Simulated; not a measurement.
# Calculations on BH2OCl

**1. Relaxation**

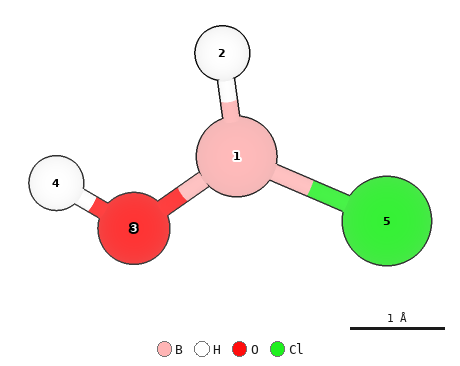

BH$_{2}$OCl, before the relaxation. Style: ball-and-stick. Shown at a tilt.

The run was meant to prepare an end point of a later path (reaction) calculation, from a guessed geometry; whether the relaxed structure still is that end point isn't judged here.

Method: RKS PBE-D4/def2-TZVP.

The input:
```yaml
crystal:
  periodic: [false, false, false]
  atoms:
    - { symbol: B, position_ang: [0.197617, -0.125127, 0.16828] }
    - { symbol: H, position_ang: [0.184568, -0.09243, 1.356564] }
    - { symbol: O, position_ang: [1.370782, -0.402035, -0.496764] }
    - { symbol: H, position_ang: [2.101743, -0.544548, 0.128975] }
    - { symbol: Cl, position_ang: [-1.24811, 0.212239, -0.765255] }
basis:
  gaussian: { orbitals: def2-TZVP }
hamiltonian:
  xc: pbe
  dispersion: d4
relax:
  f_tol: 0.03
  max_steps: 50
output:
  orbitals: {}
```

Command:
```bash
dft run input.yaml --threads 4 --pin off --max-ram 5120MiB --backend cpu --events-out ev --progress --plain --runs-dir out
```

Predict the outcome.

Answer. The largest move after the best rigid fit is that of H2, 0.038 Å. Largest moves by element: H 0.038 Å, B 0.022 Å, Cl 0.017 Å, O 0.013 Å. Some distances before and after: B1–O3 1.377 → 1.356 Å, B1–H2 1.189 → 1.201 Å, B1–Cl5 1.754 → 1.761 Å. Bond angles that change, for instance: H2–B1–O3 119.9° → 123.2°, H2–B1–Cl5 121.2° → 119.1°. The energy falls by 0.39 kcal/mol in 5 geometry steps. The largest force component goes from 0.89 to 0.023 eV/Å. The run took 2.5 s on 4 threads of Intel(R) Xeon(R) 6975P-C (Granite Rapids), with other jobs on the host, peak memory 0.17 GiB.

History of the run:

```
step  E − E(0), kcal/mol  largest force component, eV/Å
   0                0.00                         0.8871
   1               -0.13                         0.4817
   2               -0.26                         0.4407
   3               -0.33                         0.3400
   4               -0.38                         0.1292
   5               -0.39                         0.0235
```

Final geometry:

```xyz
5

B     0.2172   -0.1188    0.1770
H     0.1523   -0.0865    1.3758
O     1.3615   -0.3927   -0.4965
H     2.1100   -0.5563    0.1032
Cl   -1.2343    0.2024   -0.7677
```

**2. Relaxation**

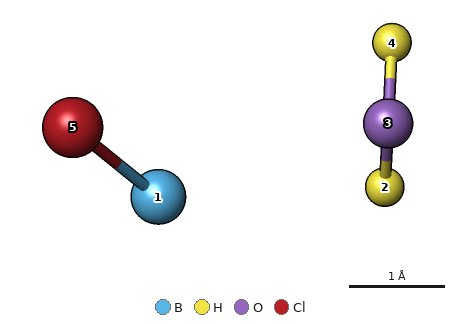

This is the input geometry for a relaxation of BH₂OCl. Style: ball-and-stick. Shown at a tilt.

The run was meant to prepare an end point of a later path (reaction) calculation, from a guessed geometry; whether the relaxed structure still is that end point isn't judged here.

The calculation used RKS PBE-D4/def2-TZVP.

The input:
```yaml
crystal:
  periodic: [false, false, false]
  atoms:
    - { symbol: B, position_ang: [-0.929311, -0.116792, 0.339867] }
    - { symbol: H, position_ang: [1.321458, 0.015419, 1.127945] }
    - { symbol: O, position_ang: [1.674252, 0.002707, 0.203305] }
    - { symbol: H, position_ang: [1.889382, -0.935032, 0.051755] }
    - { symbol: Cl, position_ang: [-1.349182, 0.081798, -1.331073] }
basis:
  gaussian: { orbitals: def2-TZVP }
hamiltonian:
  xc: pbe
  dispersion: d4
relax:
  f_tol: 0.03
  max_steps: 50
```

Command:
```bash
dft run input.yaml --threads 4 --pin off --max-ram 5120MiB --backend cpu --events-out ev --progress --plain --runs-dir out
```

Where does the relaxation end?

Answer. After 9 accepted moves (11 points after the start) the energy has fallen by 0.27 kcal/mol. The largest force component goes from 0.58 to 0.018 eV/Å. The line search rejected the trial steps at points 1, 6 of the run, counted from 0. The largest move after the best rigid fit is that of H2, 0.28 Å. By element the largest moves are H 0.28 Å, O 0.19 Å, Cl 0.18 Å, B 0.04 Å. Among the contacts that change: B1–Cl5 1.734 → 1.720 Å, H2–O3 0.990 → 0.983 Å.

Final geometry:

```xyz
5

B    -0.9178   -0.0885    0.3085
H     1.1213   -0.0247    0.9379
O     1.8509   -0.0104    0.2793
H     2.0696   -0.9509    0.1562
Cl   -1.5173    0.1226   -1.2901
```

After the run, drawn alike:

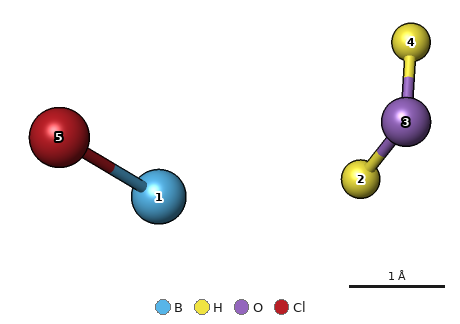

Limits of the set-up: the start holds two separate molecules, 2.4 Å apart at their closest, whose relative position is a soft coordinate.

**3. Path**

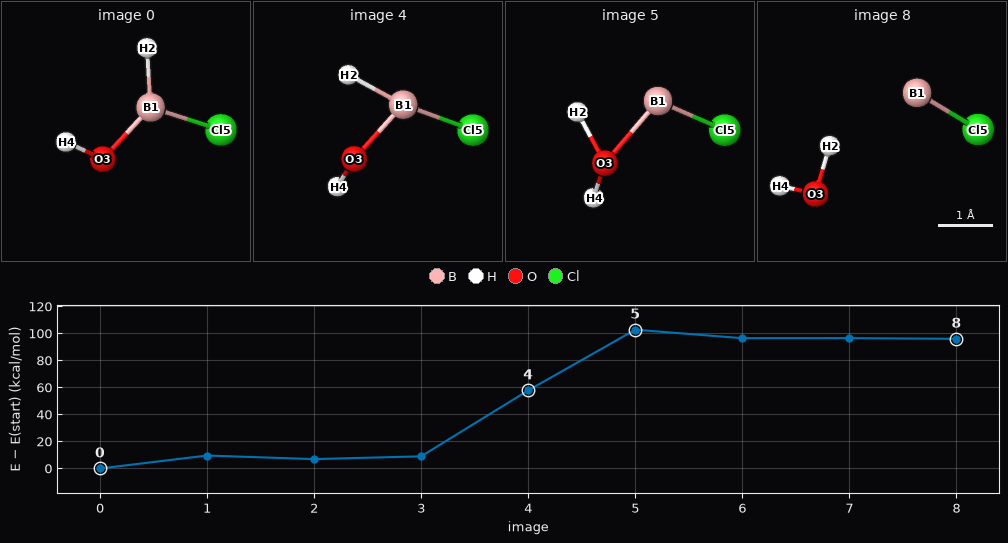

A search for the minimum-energy path of BH2OCl by the nudged elastic band. Images are numbered from 0 (start) to 8 (end). The picture is a ball-and-stick view, seen at a tilt.

These are results of RKS PBE-D4/def2-TZVP, not measurements. Set-up: 7 movable images; climbing image; force threshold 0.03 eV/Å; iteration limit 60; starting path through a guess of the saddle point.

### Describe the mechanism and the energy profile.

Forward barrier 102.8 kcal/mol, backward barrier 6.7 kcal/mol, with image 5 at the top; the reaction energy is +96.0 kcal/mol. The path has more than one stage, and so few images may leave a stage unresolved. Breaking: B1–H2 (1.20 → 1.57 at the top → 2.13 Å), B1–O3 (1.36 → 1.56 at the top → 2.77 Å). Forming: H2–O3 (2.25 → 1.09 at the top → 0.98 Å). The band converged in 29 iterations. The largest component of the band force went from 15 to 0.016 eV/Å. The climbing image converged on the top of the path. Its vibrational analysis gives one imaginary mode (1167i cm⁻¹), as a transition state must have.
